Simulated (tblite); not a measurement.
CH7AsGe: geometry relaxation

The run: geometry relaxation of CH7AsGe. Method and program: GFN2-xTB geometry optimisation, gas phase (tblite 0.8.0).

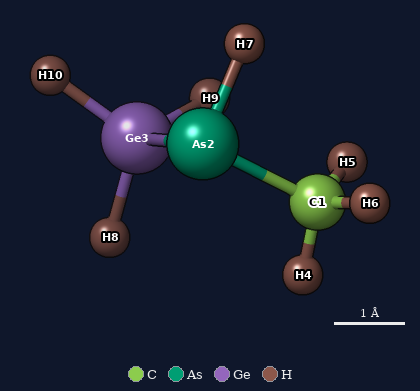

The structure as given in the input (ball-and-stick view, seen at a tilt; atoms are numbered from 1 in the order of the input). Sticks mark near contacts.

## Input file
```
{"job": {"xc": "GFN2-xTB", "basis": "xTB", "kind": "relax"}, "charge": 0, "multiplicity": 1}
C     -1.539300    -0.033400    -0.334900
As    -0.265500     1.363900     0.197200
Ge     1.617400    -0.137700     0.014000
H     -1.407600    -0.260400    -1.417100
H     -1.396200    -0.949300     0.279200
H     -2.584600     0.343200    -0.176200
H     -0.449000     1.044100     1.722600
H      1.890300    -0.412600    -1.483700
H      1.289300    -1.468000     0.737800
H      2.854100     0.514800     0.660900
```

The first line tells a small driver script what to run in tblite; the rest is the geometry in Å.

Launched with:
```bash
OMP_NUM_THREADS=1 python <driver script> task.json out
```

## The program's output
```
step      E/eV     max force
  0    -271.75957    0.926
  1    -271.81836    0.557
  2    -271.87244    0.579
  3    -271.88976    0.429
  4    -271.91901    0.447
  5    -271.92496    0.325
  6    -271.93268    0.167
  7    -271.93475    0.171
  8    -271.93744    0.179
  9    -271.93918    0.130
 10    -271.94031    0.082
 11    -271.94096    0.093
 12    -271.94175    0.115
 13    -271.94255    0.105
 14    -271.94304    0.058
 15    -271.94323    0.038
 16    -271.94335    0.035
 17    -271.94351    0.044
 18    -271.94374    0.067
 19    -271.94402    0.075
 20    -271.94429    0.062
 21    -271.94449    0.038
 22    -271.94461    0.034
 23    -271.94470    0.027
 24    -271.94481    0.035
 25    -271.94496    0.041
 26    -271.94514    0.041
 27    -271.94531    0.044
 28    -271.94546    0.032
 29    -271.94558    0.033
 30    -271.94568    0.027
 31    -271.94575    0.021
 32    -271.94579    0.022
 33    -271.94583    0.022
 34    -271.94591    0.030
 35    -271.94602    0.036
 36    -271.94614    0.030
 37    -271.94621    0.021
 38    -271.94624    0.018
 39    -271.94627    0.017
 40    -271.94632    0.023
 41    -271.94639    0.036
 42    -271.94648    0.039
 43    -271.94655    0.025
 44    -271.94657    0.009
 45    -271.94659    0.009
 46    -271.94659    0.008
 47    -271.94661    0.011
 48    -271.94662    0.012
 49    -271.94664    0.015
 50    -271.94665    0.016
 51    -271.94667    0.015
 52    -271.94669    0.016
 53    -271.94671    0.016
 54    -271.94673    0.009
 55    -271.94674    0.009
 56    -271.94675    0.010
 57    -271.94676    0.015
 58    -271.94680    0.025
 59    -271.94685    0.031
 60    -271.94691    0.025
 61    -271.94695    0.012
 62    -271.94696    0.009
 63    -271.94697    0.009
 64    -271.94698    0.009
 65    -271.94700    0.011
 66    -271.94702    0.009
 67    -271.94703    0.006
 68    -271.94704    0.005
 69    -271.94704    0.004
 70    -271.94704    0.003
 71    -271.94705    0.004
 72    -271.94705    0.004
 73    -271.94705    0.002
```

## Trajectory as extended XYZ (Å, eV, eV/Å), 12 frames, from step=0 to step=73
```
10
Properties=species:S:1:pos:R:3:forces:R:3 step=0 energy=-271.75957
C    -1.5393   -0.0334   -0.3349   -0.7910  -0.2700  -0.1160
As   -0.2655    1.3639    0.1972    0.1700  -0.2100   0.6420
Ge    1.6174   -0.1377    0.0140   -0.3910   0.4330   0.1850
H    -1.4076   -0.2604   -1.4171   -0.1690   0.0300   0.7470
H    -1.3962   -0.9493    0.2792   -0.1650   0.5070  -0.5730
H    -2.5846    0.3432   -0.1762    0.7930  -0.4290  -0.2100
H    -0.4490    1.0441    1.7226    0.1830   0.2050  -0.5970
H     1.8903   -0.4126   -1.4837    0.1350  -0.0960   0.5640
H     1.2893   -1.4680    0.7378    0.3780   0.3030  -0.3480
H     2.8541    0.5148    0.6609   -0.1440  -0.4740  -0.2950
10
Properties=species:S:1:pos:R:3:forces:R:3 step=6 energy=-271.93268
C    -1.5590   -0.0289   -0.3285   -0.1350  -0.0820  -0.0550
As   -0.2783    1.3755    0.2201   -0.1380   0.0060   0.0490
Ge    1.5716   -0.0865    0.0390    0.0160   0.0550   0.0360
H    -1.4231   -0.2633   -1.3851   -0.0050   0.0630   0.0020
H    -1.4207   -0.9488    0.2393   -0.0220   0.0460   0.0020
H    -2.5838    0.3173   -0.1915    0.0050  -0.0260  -0.0040
H    -0.4202    1.0596    1.6904    0.0370   0.0710  -0.0190
H     1.9129   -0.4263   -1.3822    0.0500  -0.0250  -0.0790
H     1.3604   -1.4280    0.6821    0.0370  -0.0880   0.0340
H     2.8491    0.4341    0.6163    0.1560  -0.0200   0.0340
10
Properties=species:S:1:pos:R:3:forces:R:3 step=13 energy=-271.94255
C    -1.5805   -0.0317   -0.3306   -0.0750  -0.0560  -0.0180
As   -0.3041    1.3720    0.2216    0.0810   0.0510  -0.0440
Ge    1.5846   -0.0769    0.0469    0.0040  -0.0030   0.0060
H    -1.4331   -0.2488   -1.3896   -0.0200   0.0120   0.0250
H    -1.4360   -0.9502    0.2349   -0.0240  -0.0150  -0.0170
H    -2.6094    0.3044   -0.1970    0.0300   0.0010   0.0040
H    -0.4135    1.0838    1.6943   -0.0240  -0.0010   0.0410
H     1.9282   -0.4282   -1.3801    0.0120   0.0160  -0.0010
H     1.3842   -1.4338    0.6815    0.0180  -0.0020   0.0100
H     2.8886    0.4140    0.6178   -0.0020  -0.0030  -0.0040
10
Properties=species:S:1:pos:R:3:forces:R:3 step=19 energy=-271.94402
C    -1.5880   -0.0360   -0.3306    0.0250   0.0300   0.0080
As   -0.2957    1.3699    0.2172   -0.0530  -0.0470  -0.0250
Ge    1.5902   -0.0792    0.0503    0.0300  -0.0340  -0.0080
H    -1.4464   -0.2454   -1.3910   -0.0120  -0.0020   0.0020
H    -1.4500   -0.9602    0.2279    0.0010   0.0190  -0.0110
H    -2.6122    0.3087   -0.1917    0.0090   0.0130   0.0160
H    -0.4208    1.0941    1.6944    0.0000  -0.0010  -0.0030
H     1.9374   -0.4204   -1.3806   -0.0040   0.0070   0.0290
H     1.3979   -1.4375    0.6865    0.0140   0.0060  -0.0100
H     2.8965    0.4109    0.6173   -0.0090   0.0100   0.0030
10
Properties=species:S:1:pos:R:3:forces:R:3 step=26 energy=-271.94514
C    -1.5955   -0.0368   -0.3329    0.0300   0.0260   0.0120
As   -0.2940    1.3569    0.2053    0.0050   0.0200   0.0340
Ge    1.5983   -0.0865    0.0564   -0.0020  -0.0030  -0.0050
H    -1.4684   -0.2428   -1.3952   -0.0270  -0.0030  -0.0140
H    -1.4592   -0.9636    0.2200   -0.0050  -0.0080   0.0050
H    -2.6112    0.3231   -0.1758   -0.0230  -0.0160  -0.0050
H    -0.4285    1.0991    1.6875    0.0060  -0.0030  -0.0340
H     1.9474   -0.4150   -1.3737    0.0110  -0.0120  -0.0090
H     1.4214   -1.4474    0.6865    0.0070  -0.0120   0.0030
H     2.8985    0.4176    0.6217   -0.0010   0.0120   0.0140
10
Properties=species:S:1:pos:R:3:forces:R:3 step=33 energy=-271.94583
C    -1.6009   -0.0325   -0.3340   -0.0040  -0.0010   0.0010
As   -0.2898    1.3549    0.1982    0.0050  -0.0150   0.0110
Ge    1.6037   -0.0924    0.0591   -0.0100   0.0050  -0.0070
H    -1.4932   -0.2387   -1.3985    0.0070   0.0060  -0.0130
H    -1.4631   -0.9614    0.2152    0.0070  -0.0090   0.0030
H    -2.6151    0.3266   -0.1649   -0.0180   0.0080   0.0100
H    -0.4303    1.0968    1.6777    0.0080   0.0030  -0.0070
H     1.9599   -0.4187   -1.3701    0.0190  -0.0040  -0.0050
H     1.4421   -1.4583    0.6855   -0.0030   0.0100   0.0070
H     2.8957    0.4284    0.6315   -0.0110  -0.0030   0.0000
10
Properties=species:S:1:pos:R:3:forces:R:3 step=39 energy=-271.94627
C    -1.6080   -0.0306   -0.3340   -0.0060  -0.0070  -0.0010
As   -0.2889    1.3508    0.1936    0.0010   0.0030  -0.0130
Ge    1.6040   -0.0969    0.0531    0.0030   0.0080   0.0070
H    -1.5079   -0.2302   -1.4010   -0.0060   0.0020   0.0080
H    -1.4639   -0.9620    0.2100   -0.0060  -0.0040  -0.0100
H    -2.6213    0.3281   -0.1534    0.0110  -0.0020   0.0020
H    -0.4245    1.0943    1.6725    0.0090  -0.0040   0.0080
H     1.9824   -0.4248   -1.3704    0.0030  -0.0050   0.0040
H     1.4520   -1.4584    0.6905   -0.0160  -0.0010  -0.0060
H     2.8848    0.4344    0.6388    0.0060   0.0080   0.0010
10
Properties=species:S:1:pos:R:3:forces:R:3 step=46 energy=-271.94659
C    -1.6130   -0.0313   -0.3336   -0.0010  -0.0030  -0.0030
As   -0.2880    1.3469    0.1872   -0.0020   0.0060   0.0010
Ge    1.6072   -0.0965    0.0515    0.0060  -0.0050  -0.0030
H    -1.5244   -0.2234   -1.4027   -0.0040   0.0000  -0.0050
H    -1.4678   -0.9679    0.2008    0.0040   0.0000   0.0020
H    -2.6231    0.3297   -0.1413    0.0020  -0.0020   0.0050
H    -0.4131    1.0916    1.6683    0.0000   0.0000  -0.0050
H     2.0017   -0.4320   -1.3662   -0.0040   0.0050   0.0030
H     1.4486   -1.4568    0.6904   -0.0030   0.0060   0.0010
H     2.8807    0.4444    0.6454    0.0010  -0.0060   0.0040
10
Properties=species:S:1:pos:R:3:forces:R:3 step=53 energy=-271.94671
C    -1.6147   -0.0324   -0.3348    0.0120   0.0080   0.0060
As   -0.2877    1.3473    0.1811    0.0010  -0.0080   0.0020
Ge    1.6095   -0.0952    0.0507   -0.0100   0.0040   0.0010
H    -1.5370   -0.2206   -1.4054    0.0000   0.0010  -0.0020
H    -1.4634   -0.9701    0.1959    0.0050  -0.0030  -0.0010
H    -2.6223    0.3278   -0.1302   -0.0080  -0.0030   0.0020
H    -0.4088    1.0903    1.6621   -0.0050   0.0080  -0.0030
H     2.0084   -0.4312   -1.3647    0.0040  -0.0020  -0.0020
H     1.4442   -1.4528    0.6923   -0.0030  -0.0060  -0.0030
H     2.8806    0.4415    0.6528    0.0030   0.0010   0.0000
10
Properties=species:S:1:pos:R:3:forces:R:3 step=59 energy=-271.94685
C    -1.6113   -0.0326   -0.3337   -0.0240  -0.0170  -0.0100
As   -0.2878    1.3500    0.1778   -0.0010   0.0170  -0.0100
Ge    1.6079   -0.0933    0.0510    0.0150  -0.0050   0.0050
H    -1.5412   -0.2173   -1.4061    0.0030   0.0060   0.0130
H    -1.4504   -0.9721    0.1918    0.0010   0.0050  -0.0050
H    -2.6212    0.3192   -0.1210    0.0220  -0.0030   0.0010
H    -0.4118    1.0979    1.6584    0.0000   0.0030   0.0110
H     2.0107   -0.4299   -1.3637   -0.0030  -0.0010   0.0010
H     1.4313   -1.4517    0.6894    0.0030  -0.0010  -0.0040
H     2.8827    0.4346    0.6561   -0.0150  -0.0030  -0.0020
10
Properties=species:S:1:pos:R:3:forces:R:3 step=66 energy=-271.94702
C    -1.6127   -0.0346   -0.3340    0.0060   0.0040   0.0040
As   -0.2866    1.3512    0.1648    0.0010  -0.0020   0.0020
Ge    1.6092   -0.0949    0.0508   -0.0070  -0.0050  -0.0010
H    -1.5643   -0.2069   -1.4088    0.0030   0.0000  -0.0070
H    -1.4358   -0.9782    0.1780    0.0000  -0.0030   0.0030
H    -2.6179    0.3112   -0.0954   -0.0090  -0.0010   0.0010
H    -0.4109    1.1112    1.6487    0.0040   0.0030  -0.0050
H     2.0259   -0.4311   -1.3600   -0.0010   0.0030   0.0020
H     1.4259   -1.4543    0.6850   -0.0010  -0.0010  -0.0010
H     2.8761    0.4312    0.6706    0.0040   0.0030   0.0020
10
Properties=species:S:1:pos:R:3:forces:R:3 step=73 energy=-271.94705
C    -1.6117   -0.0351   -0.3334    0.0000   0.0000   0.0000
As   -0.2866    1.3521    0.1643    0.0000  -0.0010   0.0010
Ge    1.6078   -0.0953    0.0515    0.0000   0.0010  -0.0010
H    -1.5619   -0.2063   -1.4087   -0.0020  -0.0010   0.0010
H    -1.4332   -0.9790    0.1778    0.0000   0.0010   0.0010
H    -2.6180    0.3082   -0.0950    0.0010   0.0000  -0.0020
H    -0.4094    1.1151    1.6484    0.0000   0.0010   0.0000
H     2.0236   -0.4291   -1.3600    0.0010   0.0010   0.0010
H     1.4228   -1.4555    0.6835    0.0000   0.0000  -0.0010
H     2.8755    0.4296    0.6715   -0.0010  -0.0010   0.0000
```

## Summary

| quantity | value |
| --- | --- |
| outcome | converged |
| total energy | −271.9470 eV |
| hardware | 1 CPU thread, shared host |
| peak memory | 0.18 GiB |

Time and hardware: the GFN2-xTB geometry optimisation behind this (10 atoms in its input) needed 0.31 s on one thread of Arm Neoverse V1. The machine was shared with other jobs.
